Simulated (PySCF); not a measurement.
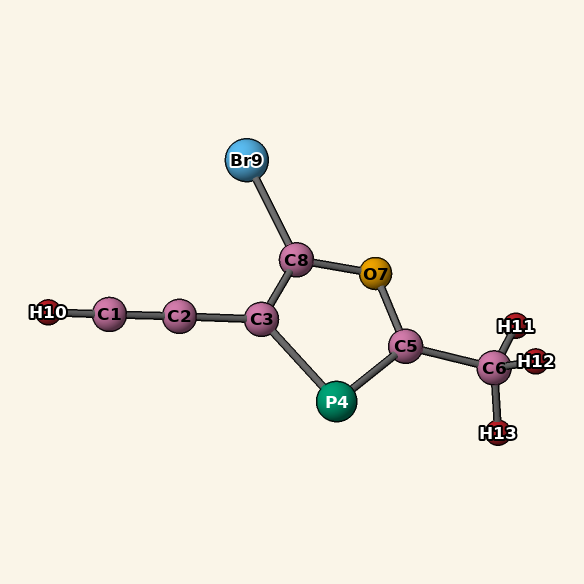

The questions are on Hirshfeld charges. Computed geometry: GFN2-xTB optimisation. No frequency run is at hand to confirm it as a minimum. Method: PBE0/pcSseg-1, gas phase (PySCF 2.14.0).

Question: Which atom carries the highest charge (most positive or least negative)?

Answer: H10 (0.10 e).

Question: And the lowest?

Answer: C6 (−0.12 e).

Give the Hirshfeld charges atom by atom.

| atom | value (e) |
| --- | --- |
| C1 | −0.10 |
| C2 | −0.06 |
| C3 | −0.09 |
| P4 | 0.06 |
| C5 | 0.03 |
| C6 | −0.12 |
| O7 | −0.05 |
| C8 | 0.05 |
| Br9 | 0.02 |
| H10 | 0.10 |
| H11 | 0.05 |
| H12 | 0.06 |
| H13 | 0.06 |

The geometry is semi-empirical. Around Br, P such bond lengths and angles can be off by a tenth of an ångström or more and by several degrees, and values that hang on the shape move with them.

Run time: the PBE0/pcSseg-1 NMR shielding run behind this (13 atoms in its input) took 45 s of wall time on one thread of Arm Neoverse V1, with a peak memory of 0.94 GiB. The host was shared with other jobs, which can slow a run.
